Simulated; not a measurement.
# BiB (built on the sites of a database entry of InAs): cost and accuracy of phonon frequencies

Aim: how much do the phonons of BiB (built on the sites of a database entry of InAs) hang on the functional and the potentials, and what does each cost?

Main program and level: unnamed code; DFT PBEsol, scalar-relativistic, plane waves, PAW, in the first sound run; inputs show where later runs differ.

The structure was built from a prototype and need not be the compound's stable phase.

## 1. The starting structure

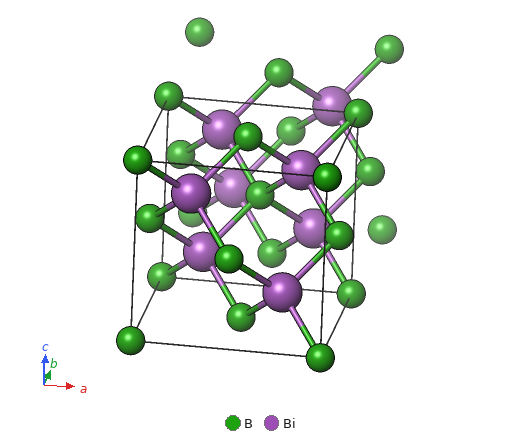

The starting structure, seen slightly off an axis (boron green, bismuth purple). 1×2×1 cells are drawn. This picture shows the conventional cell, with its axes. Bonds to atoms that aren't drawn are left out. Some periodic images of atoms are drawn too.

## 2. Rough relaxation

A rough relaxation comes first, because large forces or stress need no tight tolerances yet.

The input, input.yaml:

```yaml
crystal:
  lattice:
    - [0.0, 2.88366, 2.88366]
    - [2.88366, 0.0, 2.88366]
    - [2.88366, 2.88366, 0.0]
  atoms:
    - { symbol: B, position: [0.0, 0.0, 0.0] }
    - { symbol: Bi, position: [0.25, 0.25, 0.25] }
kpoints:
  mp_grid: { grid: [6, 6, 6] }
hamiltonian:
  xc: pbesol
scf:
  occupations: { method: gaussian, width: 0.1 }
output:
  forces: true
  stress: true
  eigenvalues: true
relax:
  adjacent_minimum: "off"
  f_tol: 0.05
  max_steps: 80
  cell: { stress_tol: 0.5 }
```

Run with:

```
> dft run input.yaml --threads 8 --pin off --max-ram 14336MiB --backend cpu --events-out ev --progress --plain --runs-dir out
```

Numbers of over 12 decimals in the logs are rounded to 6 here.

The program printed:

```text
The last accepted step is kept in <dir> (removed where the run ends without a failure and the disk answers)
Engine: dft, aarch64-unknown-linux-gnu
Pseudopotentials: kind: paw
Pseudopotential: B, paw, valence charge 3, recommended cutoff 420 eV (normal), B.paw
Pseudopotential: Bi, paw, valence charge 15, recommended cutoff 420 eV (normal), Bi.paw
Functional definition: PBEsol
  exchange = pbesol_x
[...]
--- Relaxed structure (4 steps of the walk, 4 accepted, 1 SCFs on fresh bases) ---
  F+E_penalty+E_count = -12393.06252120 eV   max|allowed force component| = 1.249e-16 eV/Å   (the final SCF, on the basis selected at the relaxed cell)
  cell:  # Å, volume = 40.5347 Å³
    - [0, 2.726458, 2.726458]
    - [2.726458, 0, 2.726458]
    - [2.726458, 2.726458, 0]
  atoms:
    - { symbol: B, position: [0, 0, 0] }
    - { symbol: Bi, position: [0.250000, 0.250000, 0.250000] }
[key lines of the parts left out:]
SCF converged after 5 iterations
Free energy (F): -12393.062521 eV
Fermi energy:    10.985117 eV
P = ⅓ Tr σ = -0.0527 GPa (-0.527 kbar)
```

Run time: 1.4 s. Hardware: 8 threads of Arm Neoverse V2, shared host; peak memory 0.35 GiB; 6.8 s of CPU time.

Relaxation path:

```csv
step,energy less that of the first step (eV),largest force component (eV/Å),pressure (GPa),volume (Å³)
1,0.0000,0.0000,-9.13,47.96
2,-0.2466,0.0000,-1.46,41.28
3,-0.2499,0.0000,0.65,40.21
4,-0.2504,0.0000,-0.02,40.53
5*,-0.2484,0.0000,-0.05,40.53
```

Relaxation steps marked * repeat the geometry before them on a plane-wave basis chosen anew for their cell, so energy and pressure can jump there.

Forces are held to the 24 operations that the run works with; a distortion that breaks them can't arise in this run.

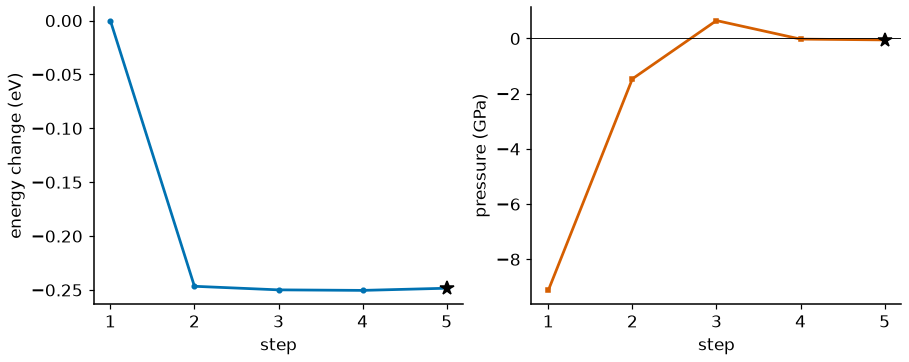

Energy and pressure along the relaxation. Stars mark steps on a basis chosen anew.

| conventional cell, symmetrised | before | after | change |
| --- | --- | --- | --- |
| a (Å) | 5.767 | 5.453 | -5.5 % |
| b (Å) | 5.767 | 5.453 | -5.5 % |
| c (Å) | 5.767 | 5.453 | -5.5 % |
| volume (Å³/atom) | 23.98 | 20.27 | -15.5 % |

Final coordinates:

```xyz
2
Lattice="0.0000 2.7265 2.7265 2.7265 0.0000 2.7265 2.7265 2.7265 0.0000" Properties=species:S:1:pos:R:3 pbc="T T T"
B     0.0000    0.0000    0.0000
Bi    1.3632    1.3632    1.3632
```

Numbers from this step:

| Property | Result |
| --- | --- |
| pressure | -0.05275 GPa |
| volume per atom | 20.27 Å³ |
| gap on the k-mesh | 0.4567 eV |
| direct gap on mesh | 0.4567 eV |

In this step the volume went from 23.98 to 20.27 Å³/atom.

## 3. Bringing the structure to rest

The cell and atoms are relaxed, since residual forces and stress would shift the frequencies.

The input, input.yaml:

```yaml
crystal:
  lattice:
    - [0.0, 2.7264580998, 2.7264580998]
    - [2.7264580998, 0.0, 2.7264580998]
    - [2.7264580998, 2.7264580998, 0.0]
  atoms:
    - { symbol: B, position: [0.0, 0.0, 0.0] }
    - { symbol: Bi, position: [0.25, 0.25, 0.25] }
kpoints:
  mp_grid: { grid: [10, 10, 10] }
hamiltonian:
  xc: pbesol
scf:
  occupations: { method: gaussian, width: 0.02 }
output:
  forces: true
  stress: true
  eigenvalues: true
  write_density: true
  write_potential: true
  elf: true
  volumetric_format: npy
relax:
  adjacent_minimum: "off"
  f_tol: 0.005
  max_steps: 80
  cell: { stress_tol: 0.05 }
```

The program printed:

```text
[...]
Crystal: 2 atoms, lattice volume = 40.535 Å³
Basis set: ecut = 420 eV, 821 PW (Γ), exchange–correlation on 54×54×54 points (8 copies of the dense FFT grid, shifted against one another)
Bands: 13, of which v1, the nominal top of the filled ones, is band 9 counted from 1 (8 counted from 0)
Symmetry: 24 space group operations
[...]
k-points: 47 of 1000 (time reversal used)
[...]
SCF iter   1: F=—  HF=-12393.103031 eV  |F-HF|=—  |Δ(HF+E_count)|=         —  Δρ=6.48e-3  dr2=2.98e-2  ethr=1.77e-3  ⟨swp⟩=6.0  Hψ=3279  notcnv=0
[...]
SCF iter   6: F=-12393.094754 eV  HF=-12393.094754 eV  |F-HF|=3.17e-9  |Δ(HF+E_count)|=   4.86e-8  Δρ=3.74e-6  dr2=5.73e-9  ethr=5.56e-10  ⟨swp⟩=10.1  Hψ=4917  notcnv=0
SCF 1 converged in 6 iterations: F = -12393.094754 eV  dr2 = 5.73e-9
[...]
relax step   1: F+E_penalty+E_count = -12393.09475405 eV  Δ(F+E_penalty+E_count) = +0.000e0 eV  max|allowed force component| = 3.146e-16 eV/Å  Δτ_max = 0.0000 Å  P = +0.121 GPa  Ω = 40.535 Å³  (6 SCF iters, dr2 threshold 1.00e-7 eV, accepted)
Crystal: 2 atoms, lattice volume = 40.621 Å³
[...]
SCF iter   4: F=-12393.094732 eV  HF=-12393.094732 eV  |F-HF|=8.02e-10  |Δ(HF+E_count)|=   3.21e-8  Δρ=4.92e-6  dr2=7.72e-9  ethr=2.02e-10  ⟨swp⟩=9.4  Hψ=4271  notcnv=0
SCF 2 converged in 4 iterations: F = -12393.094732 eV  dr2 = 7.72e-9
relax step   2: F+E_penalty+E_count = -12393.09473166 eV  Δ(F+E_penalty+E_count) = +2.239e-5 eV  max|allowed force component| = 5.089e-17 eV/Å  Δτ_max = 0.0000 Å  P = -0.054 GPa  Ω = 40.621 Å³  energy of the carried Pulay correction = -4.031e-5 eV  (4 SCF iters, dr2 threshold 3.64e-8 eV, accepted)
Crystal: 2 atoms, lattice volume = 40.594 Å³
[...]
SCF iter   4: F=-12393.094749 eV  HF=-12393.094749 eV  |F-HF|=2.55e-11  |Δ(HF+E_count)|=  5.18e-10  Δρ=1.23e-6  dr2=4.68e-10  ethr=4.01e-11  ⟨swp⟩=8.0  Hψ=3223  notcnv=0
SCF 3 converged in 4 iterations: F = -12393.094749 eV  dr2 = 4.68e-10
relax step   3: F+E_penalty+E_count = -12393.09474855 eV  Δ(F+E_penalty+E_count) = -1.688e-5 eV  max|allowed force component| = 6.939e-17 eV/Å  Δτ_max = 0.0000 Å  P = -0.000 GPa  Ω = 40.594 Å³  energy of the carried Pulay correction = -2.788e-5 eV  (4 SCF iters, dr2 threshold 7.22e-9 eV, accepted)
[...]
SCF iter   1: F=—  HF=-12393.094781 eV  |F-HF|=—  |Δ(HF+E_count)|=         —  Δρ=4.50e-6  dr2=4.08e-9  ethr=5.32e-7  ⟨swp⟩=3.0  Hψ=5001  notcnv=0
eigensolver tolerance schedule: the retry pair's looser diagonalisation over-reported the residual by 23472.38 of it (diagonalisation noise at an unbounded share of the residual, at the tolerance the schedule requests for it); recorded, not acted on — ethr = c·dr2/N_el stays at c = 1.0e-1
[...]
SCF iter   2: F=—  HF=-12393.094770 eV  |F-HF|=—  |Δ(HF+E_count)|=   1.12e-5  Δρ=3.08e-6  dr2=2.79e-9  ethr=2.27e-11  ⟨swp⟩=3.1  Hψ=1452  notcnv=0
[...]
SCF iter   5: F=-12393.094770 eV  HF=-12393.094770 eV  |F-HF|=7.28e-12  |Δ(HF+E_count)|=    0.00e0  Δρ=1.60e-7  dr2=8.55e-12  ethr=1.00e-12  ⟨swp⟩=4.9  Hψ=2944  notcnv=0
SCF 4 converged in 5 iterations: F = -12393.094770 eV  dr2 = 8.55e-12
relax step   4: F+E_penalty+E_count = -12393.09477013 eV  Δ(F+E_penalty+E_count) = -2.159e-5 eV  max|allowed force component| = 6.939e-17 eV/Å  Δτ_max = 0.0000 Å  P = +0.000 GPa  Ω = 40.594 Å³  stress off target by 3.92e-4 GPa  SCF on the basis re-selected at this cell (its energy is not comparable with the rows above)  (5 SCF iters)
basis re-selected at this cell: Δ(F+E_penalty+E_count) = -2.159e-5 eV, ΔP = +0.000 GPa vs the last step (what re-selecting the basis moved, of the pressure what is left beyond the Pulay correction that the steps carried, after the strain that the cell walked since its last selection, with what the two solves' SCF thresholds leave and, on support functions, any second-order correction that the steps lacked; it is no m [...]
SCF converged after 5 iterations
Free energy (F): -12393.094770 eV
[...]
Internal energy: -12393.094770 eV  (E = F + TS)
E sigma→0 (E₀):  -12393.094770 eV
Fermi energy:    10.951003 eV
[...]
--- Stress (GPa, compression-positive) ---
        0.000392      -0.000000      -0.000000
        0.000000       0.000392       0.000000
       -0.000000       0.000000       0.000392
  P = ⅓ Tr σ = 0.0004 GPa (0.004 kbar)
--- Band table (eV; the first three rows and the last of 47) ---
  k-point 0: bands = [... 5 lower, -3.5867, 10.7277, 10.7277, 10.7277, 11.1733, 13.5223, 13.5223, 13.5223]
  k-point 1: bands = [... 5 lower, -3.4555, 9.0844, 10.4699, 10.4699, 11.8132, 13.8320, 13.8320, 13.8891]
  k-point 2: bands = [... 5 lower, -3.0714, 6.9954, 9.9625, 9.9625, 11.6794, 14.4076, 14.4076, 14.9131]
  k-point 46: bands = [... 5 lower, -0.4669, 3.1267, 6.1332, 6.5067, 13.7388, 13.9753, 16.4705, 17.0702]
--- Relaxed structure (3 steps of the walk, 3 accepted, 1 SCFs on fresh bases) ---
[...]
cell:  # Å, volume = 40.5942 Å³
    - [0, 2.727793, 2.727793]
    - [2.727793, 0, 2.727793]
    - [2.727793, 2.727793, 0]
  atoms:
    - { symbol: B, position: [0, 0, 0] }
    - { symbol: Bi, position: [0.25, 0.25, 0.25] }
```

Wall time 1.9 s (8 threads); peak memory 0.38 GiB; 12 s of CPU time.

Little changed from the start: no atom moved by 0.005 Å and no cell edge by 0.1 %.

This step gave:

```
pressure           : 3.92e-4 GPa
gap on the k-mesh  : 0.4455 eV
volume per atom    : 20.30 Å³
direct gap on mesh : 0.4455 eV
```

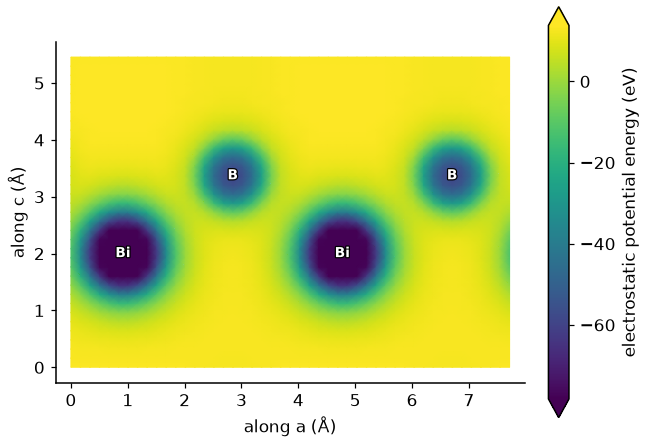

Electrostatic potential energy in the ac plane of a cell with a along [110], b along [-110] and c along [001] of the cube at fractional y = 0.000, with atoms of B and Bi within 0.2 Å of it. With pseudopotentials it is smooth inside the atoms' cores, unlike the true potential. The map starts off the cell's origin, so that atoms lie inside it.

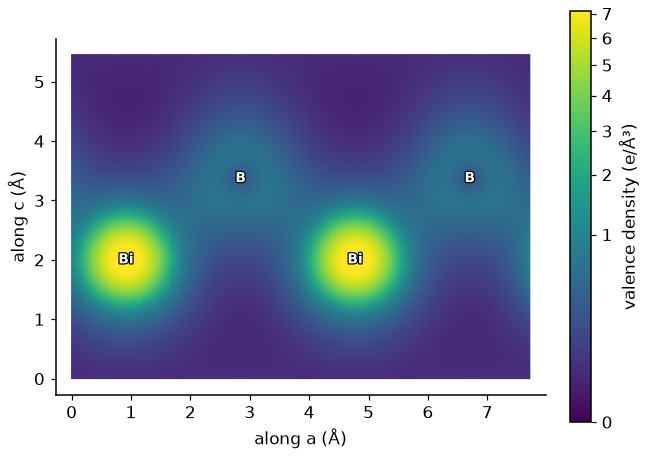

Valence density in the ac plane of a cell with a along [110], b along [-110] and c along [001] of the cube at fractional y = 0.000, with atoms of B and Bi within 0.2 Å of it. It is the smooth field of the valence electrons, not physical close to the nuclei. The map starts off the cell's origin, so that atoms lie inside it. The colour scale is stretched toward low values.

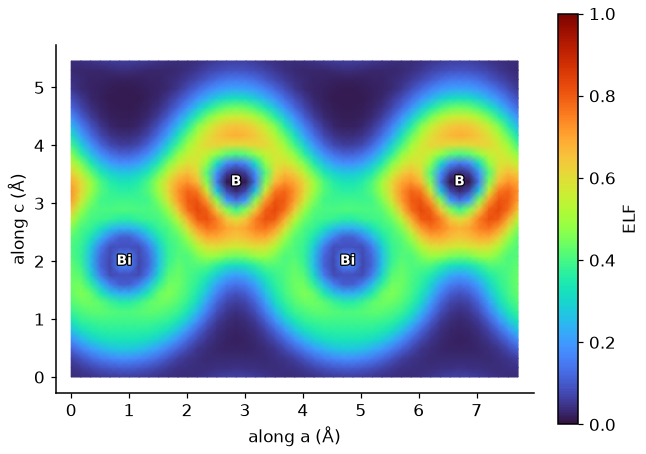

ELF in the ac plane of a cell with a along [110], b along [-110] and c along [001] of the cube at fractional y = 0.000, with atoms of B and Bi within 0.2 Å of it. It is the smooth field of the valence electrons, not physical close to the nuclei. The map starts off the cell's origin, so that atoms lie inside it.

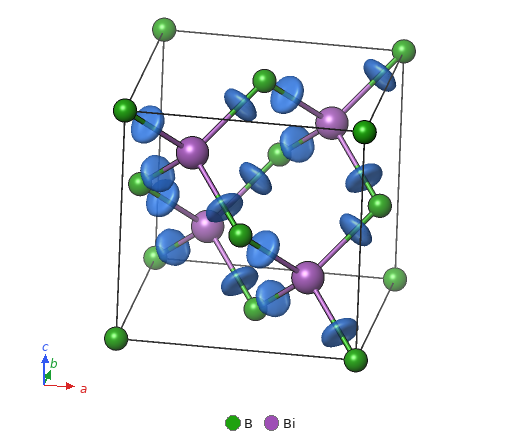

Surface of ELF = 0.75. Bonds to atoms that aren't drawn are left out.

In this step the volume went from 20.27 to 20.30 Å³/atom.

## 4. Tight relaxation

Phonons need a cell at rest on their own settings, so the relaxation is repeated with tight tolerances on forces and stress, using the mesh and the filling of the phonon run that follows.

The input, input.yaml:

```yaml
crystal:
  lattice:
    - [0.0, 2.7277931519, 2.7277931519]
    - [2.7277931519, 0.0, 2.7277931519]
    - [2.7277931519, 2.7277931519, 0.0]
  atoms:
    - { symbol: B, position: [0.0, 0.0, 0.0] }
    - { symbol: Bi, position: [0.25, 0.25, 0.25] }
kpoints:
  mp_grid: { grid: [12, 12, 12] }
hamiltonian:
  xc: pbesol
scf:
  occupations: { method: fixed }
output:
  forces: true
  stress: true
  eigenvalues: true
relax:
  adjacent_minimum: "off"
  f_tol: 0.001
  max_steps: 60
  cell: { stress_tol: 0.01 }
```

The program printed:

```text
[...]
Crystal: 2 atoms, lattice volume = 40.594 Å³
Basis set: ecut = 420 eV, 821 PW (Γ), exchange–correlation on 54×54×54 points (8 copies of the dense FFT grid, shifted against one another)
Bands: 13, of which v1, the nominal top of the filled ones, is band 9 counted from 1 (8 counted from 0)
Symmetry: 24 space group operations
[...]
k-points: 72 of 1728 (time reversal used)
[...]
k-point 71: bands = [... 5 lower, -0.4660, 3.1625, 6.0310, 6.4463, 14.0902, 14.5571, 15.8353, 16.7176]
--- Relaxed structure (3 steps of the walk, 3 accepted, 1 SCFs on fresh bases) ---
[...]
cell:  # Å, volume = 40.6060 Å³
    - [0, 2.728056, 2.728056]
    - [2.728056, 0, 2.728056]
    - [2.728056, 2.728056, 0]
  atoms:
    - { symbol: B, position: [0, 0, 0] }
    - { symbol: Bi, position: [0.250000, 0.250000, 0.250000] }
[key lines of the parts left out:]
SCF converged after 8 iterations
Free energy (F): -12393.096177 eV
Fermi energy:    10.722687 eV
P = ⅓ Tr σ = 0.0001 GPa (0.001 kbar)
```

Elapsed: 2.5 s, on 8 threads; peak memory 0.4 GiB; 16 s of CPU time.

Little changed from the start: no atom moved by 0.005 Å and no cell edge by 0.1 %.

Numbers from this step:

```yaml
pressure: 1.04e-4 GPa
gap_on_the_k_mesh: 0.4434 eV
direct_gap_on_mesh: 0.4434 eV
```

The forces vanish by symmetry and the pressure is 0.000 GPa, within the tolerances set. The cell now holds 20.30 Å³/atom.

[end of part 1 of 4]

[Logs are printed without paths, hosts, clocks, repeated set-up lines and the standing remarks that a program may print on its own settings, such as how far it seeks lower states.]

[Hosts, paths, dates, database ids (printed as entryN), source tags and the programs' standing remarks are cut or masked in the printed files.]
